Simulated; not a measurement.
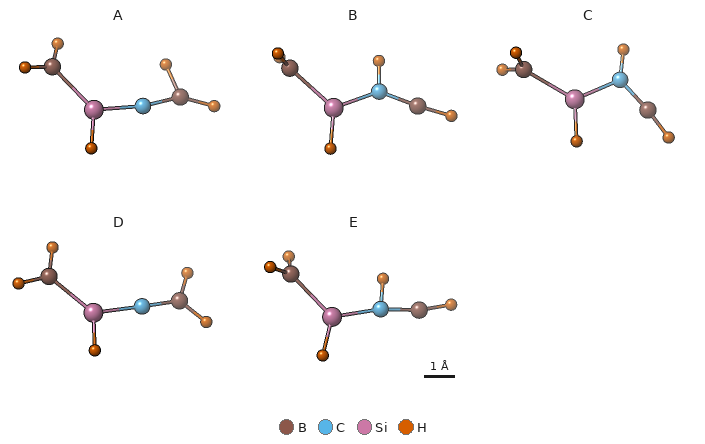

5 geometries from one relaxation of CH$_{5}$B$_{2}$Si (charge +1), in shuffled order. A ball-and-stick model, seen at a tilt.

All numbers below come from RKS PBE0-D4/def2-TZVP. (force threshold 0.005 eV/Å; at most 200 steps)

> Order the frames from highest to lowest energy.

D, A, E, B, C. They are steps 0, 19, 24, 28, 41, at +2.272 eV, +1.941 eV, +0.547 eV, +0.165 eV relative to the last. The atom that moves furthest after the best rigid fit is an H atom (1.41 Å). Largest moves by element: H 1.41 Å, C 0.76 Å, B 0.66 Å, Si 0.58 Å. Some distances before and after: C–H 2.244 → 1.085 Å, B–H 1.167 → 2.251 Å, B–Si 3.193 → 2.554 Å, B–Si 1.957 → 2.010 Å. New bonds form, among them: C–H (2.24 → 1.08 Å). Bonds break, among them: B–H (1.17 → 2.25 Å). Among the angles between lasting bonds that change: B–C–Si 178.8° → 107.3°, C–B–H 126.3° → 174.0°, C–Si–H 105.0° → 114.2°. Among other motions, groups turn about B–Si by about 90°. After 36 accepted moves (41 points after the start) the energy has fallen by 2.272 eV. Largest force component: 2.1 eV/Å at the start, 0.0016 eV/Å at the end. The line search rejected the trial steps at points 4, 7, 12, 32, 38 of the run, counted from 0.

Cost: the PBE0-D4/def2-TZVP relaxation behind this (9 atoms in its input) needed 2.4 min of wall time on 2 threads of Arm Neoverse V1. The command was `dft run in.yaml --threads 2 --pin off --events-out ev --progress --plain --max-ram 4352MiB`. The host was shared, so the time is rough. The program was a development build.
